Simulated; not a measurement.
# Si2Ni: relaxing cell and atoms

The task, for Si2Ni: 4 runs in a chain (relaxing cell and atoms).

Program: an electronic-structure code. Level of theory: DFT PBEsol, scalar-relativistic, plane waves, PAW. These are calculated values, not measurements.

## Step 1: The starting structure

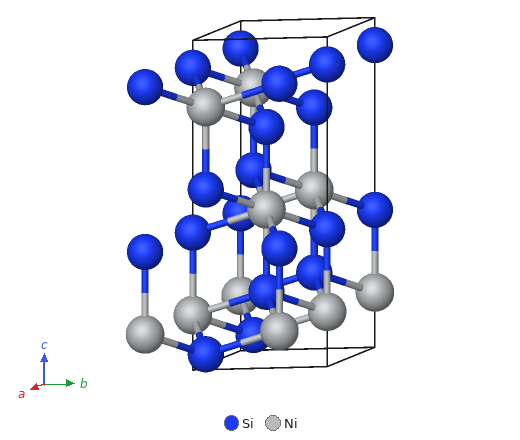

The starting structure, seen slightly off an axis (silicon blue, nickel light grey). 2×1×1 cells are drawn. Atoms on the faces are drawn again on the opposite ones.

Structure file:

```
Si Ni
1.0
     3.82262    0.00000    0.00000
    -1.91131    3.31049    0.00000
     0.00000    0.00000    9.36347
Si Ni
6 3
Direct
  0.66667 0.33333 0.08333
  0.33333 0.66667 0.25000
  0.00000 0.00000 0.41667
  0.66667 0.33333 0.58333
  0.33333 0.66667 0.75000
  0.00000 0.00000 0.91667
  0.00000 0.00000 0.16667
  0.33333 0.66667 0.50000
  0.66667 0.33333 0.83333
```

## Step 2: Relaxing cell and atoms: Si2Ni, no spin

input.yaml

```yaml
crystal:
  lattice:
    - [3.8226192591, 0.0, 0.0]
    - [-1.9113096295, 3.3104853874, 0.0]
    - [0.0, 0.0, 9.3634666657]
  atoms:
    - { symbol: Si, position: [0.6666666667, 0.3333333333, 0.0833333333] }
    - { symbol: Ni, position: [0.0, 0.0, 0.1666666667] }
    - { symbol: Si, position: [0.3333333333, 0.6666666667, 0.25] }
    - { symbol: Si, position: [0.0, 0.0, 0.4166666667] }
    - { symbol: Ni, position: [0.3333333333, 0.6666666667, 0.5] }
    - { symbol: Si, position: [0.6666666667, 0.3333333333, 0.5833333333] }
    - { symbol: Si, position: [0.3333333333, 0.6666666667, 0.75] }
    - { symbol: Ni, position: [0.6666666667, 0.3333333333, 0.8333333333] }
    - { symbol: Si, position: [0.0, 0.0, 0.9166666667] }
scf:
  occupations: { method: methfessel_paxton, width: 0.1 }
output:
  forces: true
  stress: true
  eigenvalues: true
  write_density: true
  write_potential: true
  elf: true
  volumetric_format: npy
kpoints:
  mp_grid: { grid: [18, 18, 6] }
hamiltonian:
  xc: pbesol
relax:
  f_tol: 0.005
  adjacent_minimum: "off"
  cell: { stress_tol: 0.03 }
```

On the command line:

```
> dft run input.yaml --threads 4 --pin off --max-ram 10240MiB --backend cpu --events-out ev --progress --plain --runs-dir out
```

Standard output:

```text
Warning: RAYON_NUM_THREADS=4 ignored (pool sized by the plan → 4); use --threads N
Engine: dft, x86_64-unknown-linux-gnu
Pseudopotentials: kind: paw
Pseudopotential: Si, paw, valence charge 4, recommended cutoff 420 eV (normal), Si.paw
Pseudopotential: Ni, paw, valence charge 18, recommended cutoff 420 eV (normal), Ni.paw
Functional definition: PBEsol
  exchange = pbesol_x
  correlation = pbesol_c
Crystal: 9 atoms, lattice volume = 118.492 Å³
Basis set: ecut = 420 eV, 2287 PW (Γ), exchange–correlation on 54×54×128 points (8 copies of the dense FFT grid, shifted against one another)
Bands: 48, of which v1, the nominal top of the filled ones, is band 39 counted from 1 (38 counted from 0)
Symmetry: 36 space group operations
Space group: Fm-3m (ITA 225), of the structure as read, at distance tolerance 4.9e-5 Å
k-points: 202 of 1944
Non-local potential: Si, projectors of the file, l = 0: 2, l = 1: 2, l = 2: 2
Non-local potential: Ni, projectors of the file, l = 0: 3, l = 1: 2, l = 2: 3, l = 3: 1
PAW form: soft (Blöchl's): semilocal exchange-correlation on the pseudo side does not see the compensation charge
PAW frozen core: Si, regenerated for the run's functional, and the local potential with it (the file was generated under x = pbe(κ = 0.804, μ = 0.2195149727645171), c = pbe(β = 0.06672455060314922))
PAW frozen core: Ni, regenerated for the run's functional, and the local potential with it (the file was generated under x = pbe(κ = 0.804, μ = 0.2195149727645171), c = pbe(β = 0.06672455060314922))
PAW one-centre angular grid: Si, 110 points (default); XC on 64 Gauss nodes
PAW one-centre angular grid: Ni, 590 points (default); XC on 64 Gauss nodes
Initial density: superposition of atomic densities (neutral atoms: chi_scale 0, normalization atom), corrected by the library's trained network
Initial wavefunctions: pseudopotential atomic-orbital guess
Functional: x = pbesol(κ = 0.804, μ = 0.12345679012345678), c = pbesol(β = 0.046)
SCF iter   1: F=—  HF=-21147.989022 eV  |F-HF|=—  |Δ(HF+E_count)|=         —  Δρ=2.16e-2  dr2=3.37e-1  ethr=1.77e-3  ⟨swp⟩=7.9  Hψ=41996  notcnv=0  defer=6
preconditioner: auto → Kerker (q_TF=auto, 2.545 Å⁻¹)  [metal: Δε(μ)=0.008 eV  Ē_g=7.403 eV  σ=0.100 eV  W_gap=0.07  n_scr=36 (ndim 8)  ℏωp=25.1 eV  f_vac=0.000  D(μ)=2.53/eV (n_scr^D=10)]
SCF iter   2: F=—  HF=-21147.948926 eV  |F-HF|=—  |Δ(HF+E_count)|=   4.01e-2  S|Δr|=    0.00e0  Δρ=5.19e-3  dr2=2.31e-2  ethr=4.32e-4  ⟨swp⟩=2.5  Hψ=14720  notcnv=0  defer=505
SCF iter   3: F=—  HF=-21147.946420 eV  |F-HF|=—  |Δ(HF+E_count)|=   2.51e-3  S|Δr|=    0.00e0  Δρ=1.06e-3  dr2=1.26e-3  ethr=2.96e-5  ⟨swp⟩=1.1  Hψ=9585  notcnv=0  defer=505
SCF iter   4: F=—  HF=-21147.946185 eV  |F-HF|=—  |Δ(HF+E_count)|=   2.35e-4  S|Δr|=    0.00e0  Δρ=1.45e-4  dr2=8.99e-6  ethr=1.62e-6  ⟨swp⟩=2.0  Hψ=13558  notcnv=0  defer=505
SCF iter   5: F=—  HF=-21147.946220 eV  |F-HF|=—  |Δ(HF+E_count)|=   3.47e-5  S|Δr|=    0.00e0  Δρ=1.04e-4  dr2=6.24e-6  ethr=1.15e-8  ⟨swp⟩=2.0  Hψ=17114  notcnv=0  defer=505
SCF iter   6: F=—  HF=-21147.946219 eV  |F-HF|=—  |Δ(HF+E_count)|=   6.28e-7  S|Δr|=    0.00e0  Δρ=1.00e-5  dr2=1.07e-7  ethr=8.00e-9  ⟨swp⟩=2.0  Hψ=12284  notcnv=0  defer=505
SCF iter   7: F=-21147.946219 eV  HF=-21147.946219 eV  |F-HF|=2.40e-9  |Δ(HF+E_count)|=   7.91e-8  S|Δr|=    0.00e0  Δρ=1.60e-6  dr2=2.97e-9  ethr=1.28e-10  ⟨swp⟩=13.8  Hψ=68313  notcnv=0
SCF 1 converged in 7 iterations: F = -21147.946219 eV  dr2 = 2.97e-9
relax step   1: F+E_penalty+E_count = -21147.94621946 eV  Δ(F+E_penalty+E_count) = +0.000e0 eV  max|allowed force component| = 1.541e-3 eV/Å  Δτ_max = 0.0000 Å  P = -1.352 GPa  Ω = 118.492 Å³  (7 SCF iters, dr2 threshold 1.00e-7 eV, accepted)
Crystal: 9 atoms, lattice volume = 117.920 Å³
Initial density: handed on by an earlier stage of this run
Initial wavefunctions: those handed on with the density
iter 1 solved again at ethr=6.93e-7 eV; its pass at ethr=3.10e-3 eV (dr2=5.40e-4 eV) is discarded
SCF iter   1: F=—  HF=-21147.949959 eV  |F-HF|=—  |Δ(HF+E_count)|=         —  Δρ=7.78e-4  dr2=4.46e-4  ethr=6.93e-7  ⟨swp⟩=2.0  Hψ=43572  notcnv=0
preconditioner: auto → Kerker (q_TF=auto, 2.547 Å⁻¹)  [metal: Δε(μ)=0.006 eV  Ē_g=7.476 eV  σ=0.100 eV  W_gap=0.05  n_scr=36 (ndim 8)  ℏωp=25.1 eV  f_vac=0.000  D(μ)=2.61/eV (n_scr^D=10)]
SCF iter   2: F=—  HF=-21147.949899 eV  |F-HF|=—  |Δ(HF+E_count)|=   6.04e-5  S|Δr|=    0.00e0  Δρ=2.40e-4  dr2=7.31e-5  ethr=5.72e-7  ⟨swp⟩=1.5  Hψ=10713  notcnv=0
SCF iter   3: F=—  HF=-21147.949881 eV  |F-HF|=—  |Δ(HF+E_count)|=   1.73e-5  S|Δr|=    0.00e0  Δρ=1.14e-4  dr2=2.20e-5  ethr=9.37e-8  ⟨swp⟩=1.0  Hψ=9696  notcnv=0
SCF iter   4: F=—  HF=-21147.949878 eV  |F-HF|=—  |Δ(HF+E_count)|=   3.54e-6  S|Δr|=    0.00e0  Δρ=6.78e-5  dr2=5.64e-6  ethr=2.82e-8  ⟨swp⟩=2.7  Hψ=15343  notcnv=0
SCF iter   5: F=-21147.949878 eV  HF=-21147.949878 eV  |F-HF|=5.52e-8  |Δ(HF+E_count)|=   1.07e-7  S|Δr|=    0.00e0  Δρ=1.75e-5  dr2=2.74e-7  ethr=1.15e-9  ⟨swp⟩=7.6  Hψ=69176  notcnv=0
SCF 2 converged in 5 iterations: F = -21147.949878 eV  dr2 = 2.74e-7
relax step   2: F+E_penalty+E_count = -21147.94987777 eV  Δ(F+E_penalty+E_count) = -3.658e-3 eV  max|allowed force component| = 6.325e-4 eV/Å  Δτ_max = 0.0001 Å  P = -0.594 GPa  Ω = 117.920 Å³  energy of the carried Pulay correction = +1.809e-4 eV  (5 SCF iters, dr2 threshold 9.00e-7 eV, accepted)
Crystal: 9 atoms, lattice volume = 117.476 Å³
iter 1 solved again at ethr=4.45e-7 eV; its pass at ethr=3.10e-3 eV (dr2=3.47e-4 eV) is discarded
SCF iter   1: F=—  HF=-21147.950878 eV  |F-HF|=—  |Δ(HF+E_count)|=         —  Δρ=6.28e-4  dr2=2.89e-4  ethr=4.45e-7  ⟨swp⟩=2.0  Hψ=43013  notcnv=0
preconditioner: auto → Kerker (q_TF=auto, 2.548 Å⁻¹)  [metal: Δε(μ)=0.003 eV  Ē_g=7.501 eV  σ=0.100 eV  W_gap=0.03  n_scr=36 (ndim 8)  ℏωp=25.2 eV  f_vac=0.000  D(μ)=2.63/eV (n_scr^D=10)]
SCF iter   2: F=—  HF=-21147.950842 eV  |F-HF|=—  |Δ(HF+E_count)|=   3.60e-5  S|Δr|=    0.00e0  Δρ=1.93e-4  dr2=4.62e-5  ethr=3.71e-7  ⟨swp⟩=1.4  Hψ=10497  notcnv=0
SCF iter   3: F=—  HF=-21147.950831 eV  |F-HF|=—  |Δ(HF+E_count)|=   1.08e-5  S|Δr|=    0.00e0  Δρ=8.87e-5  dr2=1.31e-5  ethr=5.93e-8  ⟨swp⟩=1.0  Hψ=9696  notcnv=0
SCF iter   4: F=—  HF=-21147.950830 eV  |F-HF|=—  |Δ(HF+E_count)|=   1.82e-6  S|Δr|=    0.00e0  Δρ=5.54e-5  dr2=3.75e-6  ethr=1.68e-8  ⟨swp⟩=3.0  Hψ=15783  notcnv=0
SCF iter   5: F=-21147.950830 eV  HF=-21147.950830 eV  |F-HF|=3.84e-8  |Δ(HF+E_count)|=   7.64e-8  S|Δr|=    0.00e0  Δρ=1.44e-5  dr2=1.77e-7  ethr=1.15e-9  ⟨swp⟩=7.4  Hψ=68086  notcnv=0
SCF 3 converged in 5 iterations: F = -21147.950830 eV  dr2 = 1.77e-7
relax step   3: F+E_penalty+E_count = -21147.95082953 eV  Δ(F+E_penalty+E_count) = -9.518e-4 eV  max|allowed force component| = 1.495e-4 eV/Å  Δτ_max = 0.0000 Å  P = +0.010 GPa  Ω = 117.476 Å³  energy of the carried Pulay correction = +3.220e-4 eV  (5 SCF iters, dr2 threshold 8.93e-7 eV, accepted)
Initial wavefunctions: pseudopotential atomic-orbital guess (no wavefunctions were taken with the density)
iter 1 solved again at ethr=3.60e-6 eV; its pass at ethr=3.10e-3 eV (dr2=2.81e-3 eV) is discarded
SCF iter   1: F=—  HF=-21147.950516 eV  |F-HF|=—  |Δ(HF+E_count)|=         —  Δρ=1.27e-5  dr2=1.45e-7  ethr=3.60e-6  ⟨swp⟩=2.7  Hψ=61331  notcnv=0
eigensolver tolerance schedule: the retry pair's looser diagonalisation over-reported the residual by 19370.52 of it (diagonalisation noise at an unbounded share of the residual, at the tolerance the schedule requests for it); recorded, not acted on — ethr = c·dr2/N_el stays at c = 1.0e-1
preconditioner: auto → Kerker (q_TF=auto, 2.548 Å⁻¹)  [metal: Δε(μ)=0.000 eV  Ē_g=7.501 eV  σ=0.100 eV  W_gap=0.00  n_scr=36 (ndim 8)  ℏωp=25.2 eV  f_vac=0.000  D(μ)=2.63/eV (n_scr^D=10)]
SCF iter   2: F=—  HF=-21147.950520 eV  |F-HF|=—  |Δ(HF+E_count)|=   3.96e-6  S|Δr|=    0.00e0  Δρ=6.27e-6  dr2=4.26e-8  ethr=1.86e-10  ⟨swp⟩=3.2  Hψ=24361  notcnv=0
SCF iter   3: F=—  HF=-21147.950520 eV  |F-HF|=—  |Δ(HF+E_count)|=   1.56e-8  S|Δr|=    0.00e0  Δρ=4.31e-6  dr2=1.65e-8  ethr=5.47e-11  ⟨swp⟩=2.0  Hψ=14984  notcnv=0
SCF iter   4: F=—  HF=-21147.950520 eV  |F-HF|=—  |Δ(HF+E_count)|=  1.02e-10  S|Δr|=    0.00e0  Δρ=1.20e-6  dr2=1.68e-9  ethr=2.12e-11  ⟨swp⟩=2.1  Hψ=12579  notcnv=0
SCF iter   5: F=—  HF=-21147.950520 eV  |F-HF|=—  |Δ(HF+E_count)|=  2.73e-10  S|Δr|=    0.00e0  Δρ=6.20e-7  dr2=5.76e-10  ethr=2.16e-12  ⟨swp⟩=2.0  Hψ=17220  notcnv=0
SCF iter   6: F=—  HF=-21147.950520 eV  |F-HF|=—  |Δ(HF+E_count)|=  1.24e-10  S|Δr|=    0.00e0  Δρ=2.32e-7  dr2=8.18e-11  ethr=1.00e-12  ⟨swp⟩=2.6  Hψ=14044  notcnv=0
SCF iter   7: F=-21147.950520 eV  HF=-21147.950520 eV  |F-HF|=3.64e-12  |Δ(HF+E_count)|=  1.82e-11  S|Δr|=    0.00e0  Δρ=6.42e-8  dr2=4.77e-12  ethr=1.00e-12  ⟨swp⟩=6.9  Hψ=45565  notcnv=0
SCF 4 converged in 7 iterations: F = -21147.950520 eV  dr2 = 4.77e-12
relax step   4: F+E_penalty+E_count = -21147.95052018 eV  Δ(F+E_penalty+E_count) = +3.094e-4 eV  max|allowed force component| = 1.513e-4 eV/Å  Δτ_max = 0.0000 Å  P = +0.008 GPa  Ω = 117.476 Å³  stress off target by 8.87e-3 GPa  SCF on the basis re-selected at this cell (its energy is not comparable with the rows above)  (7 SCF iters)
basis re-selected at this cell: Δ(F+E_penalty+E_count) = +3.094e-4 eV, ΔP = -0.002 GPa vs the last step (what re-selecting the basis moved, of the pressure what is left beyond the Pulay correction that the steps carried, after the strain that the cell walked since its last selection, with what the two solves' SCF thresholds leave and, on support functions, any second-order correction that the steps lacked; it is no measure of the basis error at this ecutwfc). This SCF's stress stands 8.87e-3 GPa from its target on what of the cell is left free (relax.cell.stress_tol is 3.00e-2 GPa) and its largest allowed force component is 1.51e-4 eV/Å (relax.f_tol is 5.00e-3 eV/Å): within both
SCF converged after 7 iterations
Stability not checked: this state was not tested for a lower state beside it, because cold or Methfessel-Paxton smearing, or corrected tetrahedra, fill the levels in a way that the test cannot read (fill_not_monotonic; see scf.lower_state_search)
Free energy (F): -21147.950520 eV
Harris-Foulkes:  -21147.950520 eV  (|F-HF|=3.64e-12)
Internal energy: -21147.950037 eV  (E = F + TS)
E sigma→0 (E₀):  -21147.950399 eV
Entropy (-TS):   -0.000483 eV (-0.054 meV/atom)
Fermi energy:    13.352524 eV
--- Per-component energies (eV) ---
  E_band       = -1027.686503
  E_kinetic    = 1114.746051
  E_local      = -14684.439382  (includes V_loc(G=0)·N_el)
  E_nonlocal   = 2041.976600
  E_hartree    = 6346.474940
  E_xc         = -595.626733
  E_vxc        = -627.871322  (∫ρ·V_xc dr)
  E_paw        = -7766.518435  (= ΣΔE_a)
  E_vpaw       = -1565.049350  (= ΣTr[D̂ρ^β])
  E_aug_tail   = 0.001336  (compensation charges beyond the density's cutoff)
  E_ewald      = -7605.345644
  E_core_change = 0.781230  (= ΣΔE_core)
  E_smearing   = -0.000483  (= −TS)
  E_closure    = 0.000000  (closes the sum)
  Σ components = -21147.950520   (vs F -21147.950520, Δ=0.00e0)
--- Forces (eV/Å), atoms counted from 1 ---
  atom   1  Si    -0.00000000    -0.00000000     0.00015131
  atom   2  Ni     0.00000000     0.00000000     0.00000000
  atom   3  Si     0.00000000     0.00000000    -0.00015131
  atom   4  Si    -0.00000000    -0.00000000     0.00015131
  atom   5  Ni     0.00000000     0.00000000     0.00000000
  atom   6  Si     0.00000000     0.00000000    -0.00015131
  atom   7  Si    -0.00000000    -0.00000000     0.00015131
  atom   8  Ni    -0.00000000    -0.00000000     0.00000000
  atom   9  Si     0.00000000     0.00000000    -0.00015131
  max |Σ_I F_I| component: 9.56e-17 eV/Å
--- Stress (GPa, compression-positive) ---
        0.008870      -0.000000      -0.000000
       -0.000000       0.008870       0.000000
        0.000000      -0.000000       0.007009
  P = ⅓ Tr σ = 0.0082 GPa (0.082 kbar)
--- Band table (eV; the first three rows and the last of 202) ---
  k-point 0: bands = ["-91.0262", "-91.0262", "-91.0262", "-51.5725", "-51.5725", "-51.5718", "-51.5714", "-51.5714", "-51.5714", "-51.5714", "-51.5713", "-51.5713", "-0.6197", "1.0026", "1.0026", "5.2810", "5.2810", "8.0526", "8.0534", "8.0534", "8.4020", "8.4020", "8.4020", "8.4020", "9.7454", "9.7454", "9.7454", "9.7454", "9.7704", "9.7704", "10.0890", "10.0890", "12.5567", "12.5567", "12.5567", "12.5567", "13.1140", "14.8065", "14.8065", "15.0743", "15.0760", "15.0760", "15.4424", "15.4424", "15.4424", "15.4424", "15.5469", "15.5495"]
  k-point 1: bands = ["-91.0262", "-91.0262", "-91.0262", "-51.5727", "-51.5724", "-51.5718", "-51.5714", "-51.5714", "-51.5714", "-51.5714", "-51.5713", "-51.5713", "-0.5735", "0.5165", "1.5625", "4.5065", "6.0262", "7.9597", "8.0683", "8.0683", "8.3361", "8.3361", "8.4460", "8.4460", "9.6969", "9.6969", "9.7611", "9.7611", "9.7835", "9.8292", "9.8292", "10.5394", "12.2016", "12.2016", "12.9677", "12.9677", "13.0660", "14.3648", "14.5858", "14.7571", "14.7571", "14.9642", "15.2838", "15.2838", "15.6746", "15.6746", "15.8821", "15.8821"]
  k-point 2: bands = ["-91.0262", "-91.0262", "-91.0262", "-51.5728", "-51.5722", "-51.5719", "-51.5714", "-51.5714", "-51.5714", "-51.5714", "-51.5713", "-51.5713", "-0.4353", "0.1121", "2.1758", "3.7523", "6.6988", "7.6897", "8.1114", "8.1114", "8.2566", "8.2566", "8.4688", "8.4688", "9.6076", "9.6884", "9.6884", "9.7368", "9.7368", "9.9168", "9.9168", "11.1446", "11.9483", "11.9483", "12.6533", "13.4044", "13.4044", "13.9613", "14.3031", "14.3031", "14.3245", "15.0540", "15.1926", "15.1926", "15.9749", "15.9749", "16.0217", "16.2817"]
  k-point 201: bands = ["-91.0262", "-91.0262", "-91.0262", "-51.5723", "-51.5723", "-51.5723", "-51.5718", "-51.5718", "-51.5718", "-51.5718", "-51.5718", "-51.5718", "3.6588", "3.6588", "3.6588", "3.9578", "3.9578", "3.9578", "7.1367", "7.1367", "7.1367", "7.2619", "7.2619", "7.2619", "9.1512", "9.1512", "9.1512", "9.6380", "9.6380", "9.6380", "9.8365", "9.8365", "9.8365", "10.3616", "10.3616", "10.3616", "11.0069", "11.0069", "11.0069", "14.9491", "14.9491", "14.9491", "15.5186", "15.5186", "15.5186", "18.9394", "18.9394", "18.9394"]
--- Relaxed structure (3 steps of the walk, 3 accepted, 1 SCFs on fresh bases) ---
  F+E_penalty+E_count = -21147.95052018 eV   max|allowed force component| = 1.513e-4 eV/Å   (the final SCF, on the basis selected at the relaxed cell)
  cell:  # Å, volume = 117.4761 Å³
    - [3.8114762462188834, -2.8783453964988094e-11, 4.020325981601096e-19]
    - [-1.9057381230845147, 3.3008352551608966, 4.0203259817062185e-19]
    - [9.847747254637597e-19, 1.7056798585129089e-18, 9.337540988449687]
  atoms:
    - { symbol: Si, position: [0.6666666666666665, 0.33333333333333326, 0.08332810343649653] }
    - { symbol: Ni, position: [-1.2037062152420224e-35, -3.611118645726067e-35, 0.16666666666666666] }
    - { symbol: Si, position: [0.3333333333333333, 0.6666666666666665, 0.2500052298968368] }
    - { symbol: Si, position: [4.740866461407156e-22, 4.740866461445674e-22, 0.4166614367698298] }
    - { symbol: Ni, position: [0.3333333333333333, 0.6666666666666665, 0.49999999999999994] }
    - { symbol: Si, position: [0.6666666666666665, 0.33333333333333326, 0.58333856323017] }
    - { symbol: Si, position: [0.3333333333333333, 0.6666666666666665, 0.7499947701031632] }
    - { symbol: Ni, position: [0.6666666666666665, 0.33333333333333326, 0.8333333333333334] }
    - { symbol: Si, position: [-4.740866461407637e-22, -4.740866461445193e-22, 0.9166718965635035] }
```

Wall time 52 s (4 threads of Intel Xeon 6975P-C (Granite Rapids), shared host); peak memory 1.1 GiB.

The steps of the relaxation:

| step | E - E(step 1) (eV/cell) | largest force component (eV/Å) | pressure (GPa) | volume (Å³) |
| --- | --- | --- | --- | --- |
| 1 | 0.0000 | 0.0015 | -1.35 | 118.49 |
| 2 | -0.0037 | 0.0006 | -0.59 | 117.92 |
| 3 | -0.0046 | 0.0001 | 0.01 | 117.48 |
| 4 | -0.0043 | 0.0002 | 0.01 | 117.48 |

Step 1 is the start. Step 4 repeats the geometry before it on a plane-wave basis chosen anew for that cell, so its energy need not be comparable with the rows above.

|  | before | after | change |
| --- | --- | --- | --- |
| a (Å) | 3.823 | 3.811 | -0.3 % |
| b (Å) | 3.823 | 3.811 | -0.3 % |
| c (Å) | 9.363 | 9.338 | -0.3 % |
| volume (Å³/atom) | 13.17 | 13.05 | -0.9 % |
| shortest distance (Å) | 2.341 | 2.334 | -0.3 % |
| space group (0.01 Å) | Fm-3m | Fm-3m | same |

Forces and stress were held to the start's 36 operations: a distortion of lower symmetry was not tested.

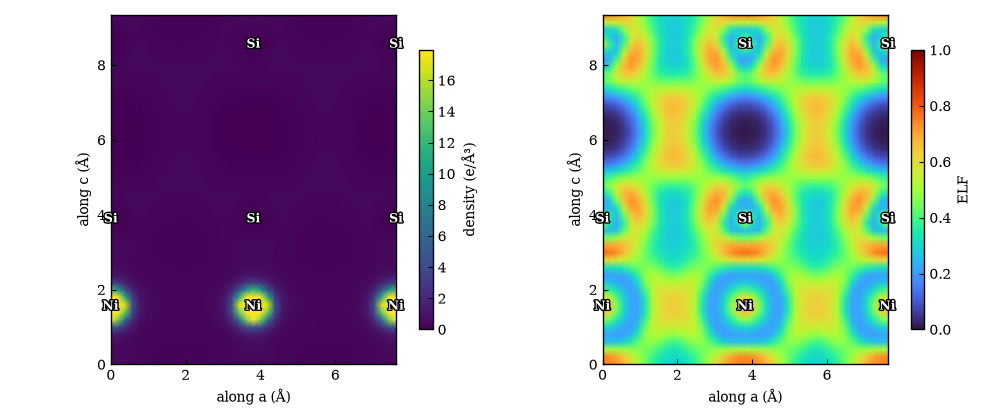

Density (left) and ELF (right) in a lattice plane of the grid's cell (edges 3.81 and 9.34 Å, at 0.000 of the third edge), which holds Ni and Si. Only atoms in the plane are labelled; the density scale stops at 17.95 e/Å³. Both are smooth fields of the valence electrons: close to the nuclei they are not physical.

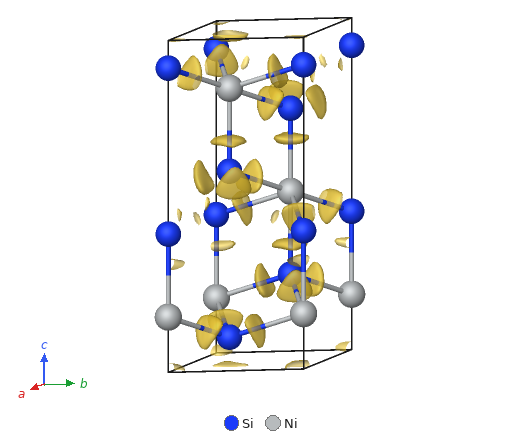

Surface of ELF = 0.71, drawn in one cell.

Outside the cores ELF peaks at 0.77 on the Si–Ni line, 0.9 Å from Si.

[end of part 1 of 4]
